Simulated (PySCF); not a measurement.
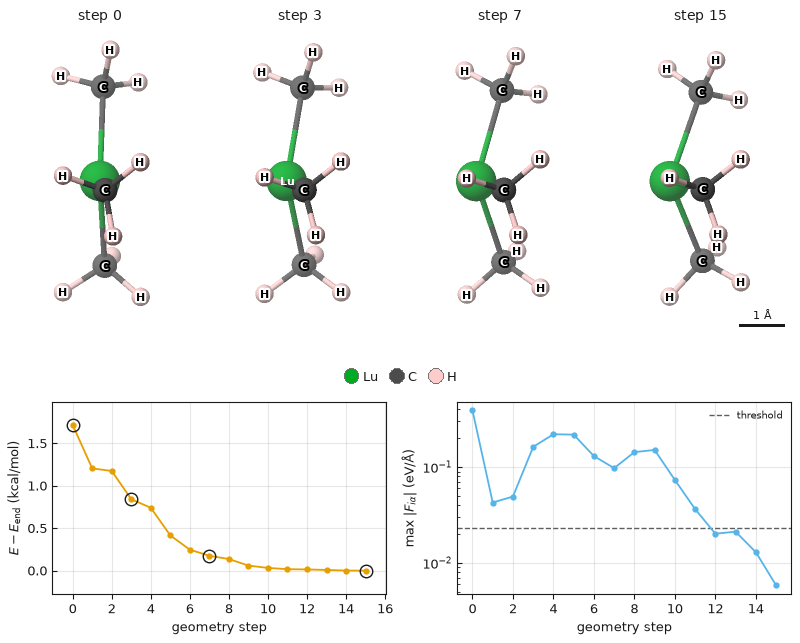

Frames of a relaxation of C₃H₉Lu, marked on the history of the run. A ball-and-stick model, seen from a free direction.

The start is a saddle point found before, displaced along its imaginary mode.

Computed with PySCF, RKS TPSS, Lu lcecp-1-SVP with ECP60, C def2-SVP, H def2-SVP; non-relativistic Hamiltonian with scalar-relativistic core potentials; density fitting.

Input file:
```
mol = gto.M(atom='''
Lu    -0.00000     0.00000     0.02093
C      2.35557    -0.00954    -0.07970
H      2.76796     0.65652    -0.88730
H      2.81569     0.37258     0.87522
H      2.80682    -1.02646    -0.25000
C     -1.16952     2.04476    -0.07970
H     -1.95254     2.06886    -0.88730
H     -1.73051     2.25217     0.87522
H     -0.51447     2.94401    -0.25000
C     -1.18605    -2.03522    -0.07970
H     -0.81542    -2.72538    -0.88730
H     -1.08518    -2.62475     0.87522
H     -2.29235    -1.91755    -0.25000''',
    basis={'Lu': 'lcecp-1-SVP', 'C': 'def2-SVP', 'H': 'def2-SVP'},
    ecp={'Lu': 'lcecp-1-SVP'},
    charge=0, spin=0)
mf = dft.RKS(mol, xc='TPSS')
mf.grids.atom_grid = (50, 194)  # f atoms: at least (60, 302), unpruned
mf = mf.density_fit()  # Lu AutoAux, C def2-universal-JKFIT, H def2-universal-JKFIT
mf.conv_tol = 1e-08; mf.max_cycle = 55
mf.kernel(dm0)
# quasi-Newton relaxation in Cartesian coordinates to a largest gradient under 0.00045 Eh/bohr, steps kept in the point group
```

Command:
```bash
OMP_NUM_THREADS=2 python run.py
```

> Describe the path.

Lu1 moves most after the best rigid fit: 0.68 Å. Largest moves by element: Lu 0.68 Å, H 0.43 Å, C 0.15 Å. Some distances before and after: Lu1–C10 2.358 → 2.337 Å, C10–H11 1.125 → 1.113 Å. Among the angles between lasting bonds that change: C2–Lu1–C6 119.8° → 110.6°, Lu1–C10–H12 111.7° → 115.3°, Lu1–C10–H11 113.2° → 110.4°. The energy falls by 1.72 kcal/mol in 15 geometry steps. The largest force component goes from 0.39 to 0.0059 eV/Å. From step 0 to 3: Lu1 moves most (0.30 Å), energy −0.87 kcal/mol. From step 3 to 7: Lu1 moves most (0.24 Å), energy −0.67 kcal/mol. From step 7 to 15: Lu and H atoms move most (0.15 Å), energy −0.18 kcal/mol.

Timing: the PySCF run behind this (13 atoms in its input) took 1.8 min (wall time) on 2 threads of Intel Xeon 6975P-C (Granite Rapids). The host was shared with other jobs.
